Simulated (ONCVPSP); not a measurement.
At: pseudopotential generation

Astatine (At, Z = 85), core [Kr] 4d10 4f14, reference valence 5s2 5p6 5d10 6s1.75 6p5.25, valence charge 25. Computed at this level: ONCV potential, PBEsol, scalar-relativistic, made with ONCVPSP 4.0.1.

**Input file**
```
# ATOM AND REFERENCE CONFIGURATION
# atsym  z   nc   nv     iexc    psfile
  At 85.00   10    5  -116133      upf
#
#   n    l    f
    1    0    2.00
    2    0    2.00
    2    1    6.00
    3    0    2.00
    3    1    6.00
    3    2   10.00
    4    0    2.00
    4    1    6.00
    4    2   10.00
    4    3   14.00
    5    0    2.00
    5    1    6.00
    5    2   10.00
    6    0    1.75
    6    1    5.25
#
# PSEUDOPOTENTIAL AND OPTIMIZATION
# lmax
    2
#
#   l,   rc,      ep,       ncon, nbas, qcut
    0    1.62    0.00    4    8    9.00
    1    1.50    0.00    4    9   11.10
    2    2.26    0.00    4    8    9.80
#
# LOCAL POTENTIAL
# lloc, lpopt,  rc(5),   dvloc0
    4    4    1.32    0.00
#
# VANDERBILT-KLEINMAN-BYLANDER PROJECTORs
# l, nproj, debl
    0    2    3.50
    1    2    0.80
    2    1    3.90
#
# MODEL CORE CHARGE
# icmod, fcfact, rcfact
    0    0.00    0.00
#
# LOG DERIVATIVE ANALYSIS
# epsh1, epsh2, depsh
   -8.00    5.00    0.04
#
# OUTPUT GRID
# rlmax, drl
    6.00    0.01
#
# TEST CONFIGURATIONS
# ncnf
    4
# nvcnf
#   n    l    f
    5
    5    0    2.00
    5    1    6.00
    5    2   10.00
    6    0    2.00
    6    1    5.00
#
    5
    5    0    2.00
    5    1    6.00
    5    2   10.00
    6    0    2.00
    6    1    4.00
#
    5
    5    0    2.00
    5    1    6.00
    5    2   10.00
    6    0    2.00
    6    1    3.00
#
    5
    5    0    2.00
    5    1    6.00
    5    2    9.00
    6    0    2.00
    6    1    5.00
#
```

Hardware: 1 CPU thread, shared host.

Launched with:
```bash
oncvpsp.x < At.dat > At.out
```

**Output (extracts)**
```
ONCVPSP  (Optimized Norm-Conservinng Vanderbilt PSeudopotential)
scalar-relativistic version 4.0.1

#   n    l    f        energy (Ha)
    1    0    2.00    -3.5247383E+03
    2    0    2.00    -6.3901664E+02
    2    1    6.00    -5.4335734E+02
    3    0    2.00    -1.5591723E+02
    3    1    6.00    -1.2879029E+02
    3    2   10.00    -1.0242826E+02
    4    0    2.00    -3.6720712E+01
    4    1    6.00    -2.7839692E+01
    4    2   10.00    -1.7967536E+01
    4    3   14.00    -7.1646696E+00
    5    0    2.00    -6.8703142E+00
    5    1    6.00    -4.3070299E+00
    5    2   10.00    -1.4696414E+00
    6    0    1.75    -7.2312461E-01
    6    1    5.25    -2.5179024E-01

Reference configufation results
  iterations    24
  all-electron total energy (Ha)   -2.28618741D+04

Begin loop to  construct optimized pseudo wave functions
and semi-local pseudopoentials for all angular momenta

Calculating optimized projector #   1

 for l=   0

    Fraction of norm inside rc  0.995625
    Optimizing pswf for qcut=   8.99 a_B^-1,  ecut=  40.44 Ha
    Residual kinetic energy error=  7.37D-08 Ha

    Energy error per electron        Cutoff
         Ha          eV             Ha
         0.01000     0.27211       10.10
         0.00100     0.02721       23.29
         0.00010     0.00272       29.12
         0.00001     0.00027       33.18

Calculating optimized projector #   2

 for l=   0

    Fraction of norm inside rc  0.315344
    Optimizing pswf for qcut=   8.99 a_B^-1,  ecut=  40.44 Ha
    Residual kinetic energy error=  1.81D-06 Ha

    Energy error per electron        Cutoff
         Ha          eV             Ha
         0.01000     0.27211       19.08
         0.00100     0.02721       27.63
         0.00010     0.00272       33.06
         0.00001     0.00027       37.36

Calculating optimized projector #   1

 for l=   1

    Fraction of norm inside rc  0.966434
    Optimizing pswf for qcut=  11.11 a_B^-1,  ecut=  61.68 Ha
    Residual kinetic energy error=  1.40D-08 Ha

    Energy error per electron        Cutoff
         Ha          eV             Ha
         0.01000     0.27211       16.64
         0.00100     0.02721       32.89
         0.00010     0.00272       41.85
         0.00001     0.00027       48.27

Calculating optimized projector #   2

 for l=   1

    Fraction of norm inside rc  0.082886
    Optimizing pswf for qcut=  11.11 a_B^-1,  ecut=  61.68 Ha
    Residual kinetic energy error=  3.62D-08 Ha

    Energy error per electron        Cutoff
         Ha          eV             Ha
         0.01000     0.27211       14.28
         0.00100     0.02721       30.70
         0.00010     0.00272       41.90
         0.00001     0.00027       49.42

Calculating optimized projector #   1

 for l=   2

    Fraction of norm inside rc  0.985236
    Optimizing pswf for qcut=   9.80 a_B^-1,  ecut=  48.00 Ha
    Residual kinetic energy error=  1.34D-09 Ha

    Energy error per electron        Cutoff
         Ha          eV             Ha
         0.01000     0.27211       21.17
         0.00100     0.02721       26.03
         0.00010     0.00272       30.42
         0.00001     0.00027       34.37

Construct Vanderbilt / Kleinmman-Bylander projectors

B matrix Hermiticity error, ll=   0
   1   2    2.0337E-03

  Orthonormal projector coefficients  4.7035E+00 -5.9700E-01

B matrix Hermiticity error, ll=   1
   1   2    8.4659E-04

  Orthonormal projector coefficients  3.5132E+00 -8.1336E-01

Pseudoatom total energy -262.784318

Diagnostic tests using Vanderbilt-Kleinman-Bylander pseudopotentials
  1 or more projectors used as specified by nproj input data

   l    rcore       rmatch      e in        delta e   norm test  slope test

   0   1.6207749   1.6699852  -6.8703142   0.0000053   1.0006287   1.0005699
   0   1.6207749   1.6699852  -0.7231246  -0.0000049   1.0000318   0.9999744

   1   1.5085056   1.5543071  -4.3070299   0.0000083   1.0003680   1.0003575
   1   1.5085056   1.5543071  -0.2517902   0.0000125   1.0000627   1.0000500

   2   2.2657377   2.3345304  -1.4696414  -0.0000001   0.9999996   0.9999979

 Testing for bound ghosts
   n   l    E NL Schr. Eq   E Basis Diag.   E Cutoff

   1   0       -6.870309       -6.870309    101.64
   2   0       -0.723129       -0.719925    101.64

   2   1       -4.307022       -4.307022    174.90
   3   1       -0.251778       -0.205786    174.90

   3   2       -1.469641       -1.469640     50.92

 Testing for highly-localized positive-energy ghosts
       l    <radius>/rc     E Basis Diag.   E Cutoff

Test configuration 0

   n   l     f        eae           eps        diff
   1   0  2.0000-3524.73830217
   2   0  2.0000 -639.01664203
   2   1  6.0000 -543.35734188
   3   0  2.0000 -155.91723097
   3   1  6.0000 -128.79029293
   3   2 10.0000 -102.42825699
   4   0  2.0000  -36.72071208
   4   1  6.0000  -27.83969195
   4   2 10.0000  -17.96753576
   4   3 14.0000   -7.16466955
   5   0  2.0000   -6.87031421   -6.87030887    5.34D-06
   5   1  6.0000   -4.30702993   -4.30702162    8.31D-06
   5   2 10.0000   -1.46964142   -1.46964148   -5.69D-08
   6   0  1.7500   -0.72312461   -0.72312949   -4.88D-06
   6   1  5.2500   -0.25179024   -0.25177770    1.25D-05

    Total energies and differences
      AE_ref= -2.28618741D+04  AE_tst= -2.28618741D+04  dif=  0.00D+00
      PS_ref= -2.62784318D+02  PS_tst= -2.62784318D+02  dif= -9.61D-12
      PSP excitation error=  9.61D-12

Test configuration 1

   n   l     f        eae           eps        diff
   1   0  2.0000-3524.72213535
   2   0  2.0000 -639.00074439
   2   1  6.0000 -543.34148394
   3   0  2.0000 -155.90119761
   3   1  6.0000 -128.77426620
   3   2 10.0000 -102.41224829
   4   0  2.0000  -36.70466288
   4   1  6.0000  -27.82366219
   4   2 10.0000  -17.95153008
   4   3 14.0000   -7.14867247
   5   0  2.0000   -6.85459609   -6.85396699    6.29D-04
   5   1  6.0000   -4.29153009   -4.29134308    1.87D-04
   5   2 10.0000   -1.45522405   -1.45529486   -7.08D-05
   6   0  2.0000   -0.71423408   -0.71417584    5.82D-05
   6   1  5.0000   -0.24596091   -0.24594732    1.36D-05

    Total energies and differences
      AE_ref= -2.28618741D+04  AE_tst= -2.28619915D+04  dif= -1.17D-01
      PS_ref= -2.62784318D+02  PS_tst= -2.62901768D+02  dif= -1.17D-01
      PSP excitation error=  1.90D-05

Test configuration 2

   n   l     f        eae           eps        diff
   1   0  2.0000-3525.05645504
   2   0  2.0000 -639.33403153
   2   1  6.0000 -543.67485545
   3   0  2.0000 -156.23406634
   3   1  6.0000 -129.10714042
   3   2 10.0000 -102.74510559
   4   0  2.0000  -37.03721858
   4   1  6.0000  -28.15617840
   4   2 10.0000  -18.28399340
   4   3 14.0000   -7.48107845
   5   0  2.0000   -7.18604563   -7.18593588    1.10D-04
   5   1  6.0000   -4.62269898   -4.62272901   -3.00D-05
   5   2 10.0000   -1.78494002   -1.78501167   -7.17D-05
   6   0  2.0000   -1.02701380   -1.02696193    5.19D-05
   6   1  4.0000   -0.53331150   -0.53328920    2.23D-05

    Total energies and differences
      AE_ref= -2.28618741D+04  AE_tst= -2.28616049D+04  dif=  2.69D-01
      PS_ref= -2.62784318D+02  PS_tst= -2.62515002D+02  dif=  2.69D-01
      PSP excitation error= -1.52D-04

Test configuration 3

   n   l     f        eae           eps        diff
   1   0  2.0000-3525.43579402
   2   0  2.0000 -639.71147259
   2   1  6.0000 -544.05244467
   3   0  2.0000 -156.61069991
   3   1  6.0000 -129.48378170
   3   2 10.0000 -103.12172521
   4   0  2.0000  -37.41321518
   4   1  6.0000  -28.53209197
   4   2 10.0000  -18.65980205
   4   3 14.0000   -7.85677438
   5   0  2.0000   -7.55980907   -7.56073922   -9.30D-04
   5   1  6.0000   -4.99584070   -4.99629289   -4.52D-04
   5   2 10.0000   -2.15533351   -2.15538550   -5.20D-05
   6   0  2.0000   -1.37216931   -1.37216335    5.96D-06
   6   1  3.0000   -0.85022248   -0.85020219    2.03D-05

    Total energies and differences
      AE_ref= -2.28618741D+04  AE_tst= -2.28609156D+04  dif=  9.58D-01
      PS_ref= -2.62784318D+02  PS_tst= -2.61825389D+02  dif=  9.59D-01
      PSP excitation error= -4.76D-04

Test configuration 4

   n   l     f        eae           eps        diff
   1   0  2.0000-3525.31352910
   2   0  2.0000 -639.60083519
   2   1  6.0000 -543.94141203
   3   0  2.0000 -156.49449347
   3   1  6.0000 -129.36741899
   3   2 10.0000 -103.00700722
   4   0  2.0000  -37.29117382
   4   1  6.0000  -28.40940507
   4   2 10.0000  -18.53686513
   4   3 14.0000   -7.73287006
   5   0  2.0000   -7.41431637   -7.40824416    6.07D-03
   5   1  6.0000   -4.83590424   -4.83230670    3.60D-03
   5   2  9.0000   -1.96389067   -1.95937009    4.52D-03
   6   0  2.0000   -1.10631375   -1.10581392    5.00D-04
   6   1  5.0000   -0.58043298   -0.58035478    7.82D-05

    Total energies and differences
      AE_ref= -2.28618741D+04  AE_tst= -2.28602879D+04  dif=  1.59D+00
      PS_ref= -2.62784318D+02  PS_tst= -2.61199492D+02  dif=  1.58D+00
      PSP excitation error=  1.28D-03
```

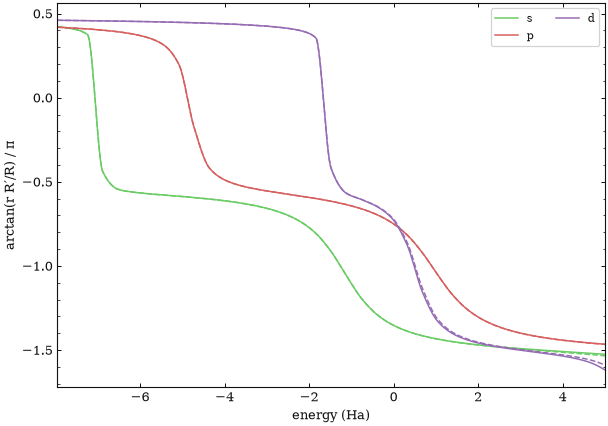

Fig. 1: Unwrapped phase arctan(r R′/R) in units of π against energy, all-electron (solid) and pseudo (dashed); the pseudo phase is matched to the all-electron one at the reference energy. Here R(r) is the radial function. A near-vertical step is a level narrower than the spacing of the points behind the curves. Not drawn: f: not judged.

- Range over which the phases agree within 0.05 rad: s: over the whole range drawn; p: over the whole range drawn; d: up to about 0.3 Ha.
- Ghost states: the plot shows none: the two phases stay within 0.10 rad of each other in all channels drawn. The separate test gives: no bound ghost flagged; no localised positive-energy state flagged.

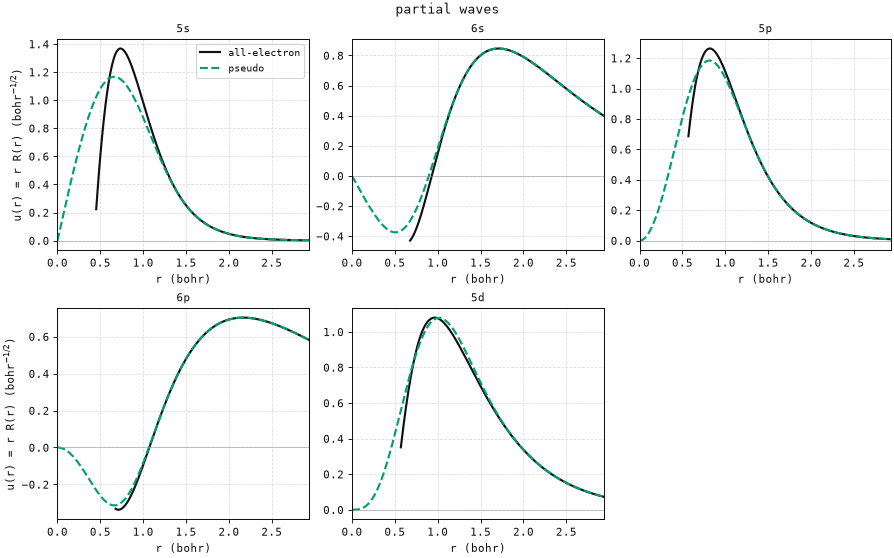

Fig. 2: Pseudo-waves (dashed) against the all-electron radial functions (solid). The innermost oscillations of some all-electron curves aren't drawn. Reference configuration 5s2 5p6 5d10 6s1.75 6p5.25.

- Matching radii: 5s at 1.62 bohr; 6s at 1.62 bohr; 5p at 1.50 bohr; 6p at 1.50 bohr; 5d at 2.26 bohr. The curves merge smoothly, so the plot gives these only roughly.
- Nodes of the pseudo-waves: 5s has no node; 6s has a node at about 0.9 bohr; 5p has no node; 6p has a node at about 1.1 bohr; 5d has no node. A node in 6s and 6p is expected, since a lower shell of the same l is also in the valence and the two must stay orthogonal.

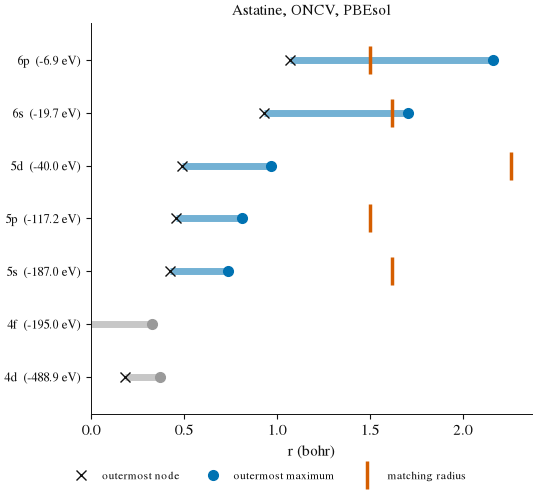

Fig. 3: Outer shells of the all-electron reference atom: each bar runs from the outermost node (or the nucleus) to the outermost maximum of u(r); the tick is the radius chosen for the pseudo-wave. Shells without a tick have no pseudo-wave of their own. Levels, nodes and maxima are from ld1.x, scalar-relativistic.

- Radii against the shells: 5s: 1.62 bohr, outside the maximum; 5p: 1.50 bohr, outside the maximum; 5d: 2.26 bohr, outside the maximum; 6s: 1.62 bohr, between node and maximum; 6p: 1.50 bohr, between node and maximum.

**Results in brief**

- outcome: generated
- cutoffs needed: 33 Ha and 42 Ha (the cutoffs at which the residual kinetic energy of the hardest occupied pseudo-wave falls to 1 and 0.1 mHa per electron)
- ghost test: no bound ghost flagged; no localised positive-energy state flagged
- largest excitation error: +35 meV (all-electron minus pseudo) for 5s2 5p6 5d9 6s2 6p5, out of 4 test configurations
- range over which the phases arctan(r R′/R) at the test radius agree within 0.05 rad (a looser test near the poles than one of phase shifts): s: over the whole range computed; p: over the whole range computed; d: up to about 0.3 Ha; f: not judged, local potential alone
- wall time: 3.6 s
